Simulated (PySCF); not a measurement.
**Frequency calculation, with input and output: BHCl₂**

- system: BHCl₂, SMILES ClBCl
- method: HSE06/IGLO-II displacements along normal modes, gas phase (PySCF 2.14.0)

The input sets isotopic masses.

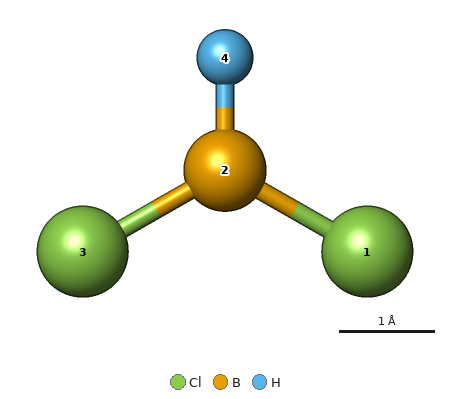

**Figure 1.** The structure (ball-and-stick view, seen on its broad side; atoms are numbered from 1 in the order of the input).

The input
```
{"job": {"xc": "HSE06", "basis": "IGLO-II", "j": false, "grid": 2, "temperatures": [200, 350], "kind": "vib", "mass_numbers": [35, 11, 35, 2]}, "charge": 0, "multiplicity": 1}
Cl     1.537549    -0.677749    -0.015580
B      0.006576     0.136641    -0.025740
Cl    -1.476723    -0.761288     0.001516
H     -0.026465     1.321487    -0.051612
```

The first line tells a small driver script what to run in PySCF; the rest is the geometry in Å.

Hardware: 1 CPU thread, shared host.

Launch command:
```bash
OMP_NUM_THREADS=1 python <driver script> task.json out
```

Log
```
mode    cm-1    km/mol   phi_rrr   E(+)/cm-1  E(-)/cm-1
  1    291.12     0.78      18.2      53.10      51.88
  2    645.92     8.71      -0.2     117.39     117.49
  3    721.82    25.52     -82.6     127.06     132.94
  4    729.39     4.79       2.5     131.90     131.50
  5    995.47   384.56       2.6     179.67     179.60
  6   1997.39    58.50   -1004.3     325.96     398.05
```

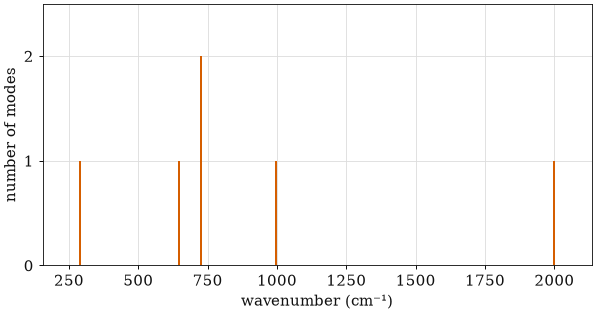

**Figure 2.** Harmonic vibrational wavenumbers from the force constants; neighbouring modes closer than 8 cm⁻¹ are counted in one stick. 6 modes from 291 to 1997 cm⁻¹, none imaginary.

Results in brief

```tsv
quantity	value
outcome	converged
wavenumbers, lowest and highest	291 and 1997 cm⁻¹
wall time	80 s
peak memory	0.46 GiB
```

Hardware used: one thread of Intel Xeon Platinum 8259CL. The machine was shared with other jobs.
